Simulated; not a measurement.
# A vibronic line shape

A model of a colour centre with displaced harmonic modes; the modes are chosen for illustration and stand for no material. The left panel shows six vibrations and how strongly an electronic transition excites each, the right one the spectrum that follows at 300 K. The transition without any vibration lies at 4.003 eV (dashed).

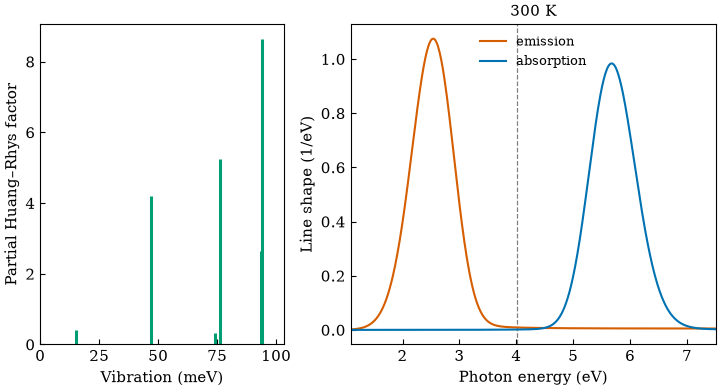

The Huang–Rhys factors add up to 21.43, the mean number of quanta that the transition leaves behind at low temperature. The mode at 93.8 meV carries the largest part of the relaxation energy, which is 1.68 eV in all. At absolute zero the zero-phonon line has a share exp(−21.43) = 4.9 × 10⁻¹⁰ of the line shape, before the factor of the photon energy that emission and absorption add, so the spectrum is all sideband. Emission peaks at 2.540 eV and absorption at 5.676 eV, on either side of the zero-phonon line.

Values given without a source come from calculations.

Cost of the run (sum-sidebands (post-processing)): 1.9 s of wall time on 1 thread of Arm Neoverse N1, shared host.
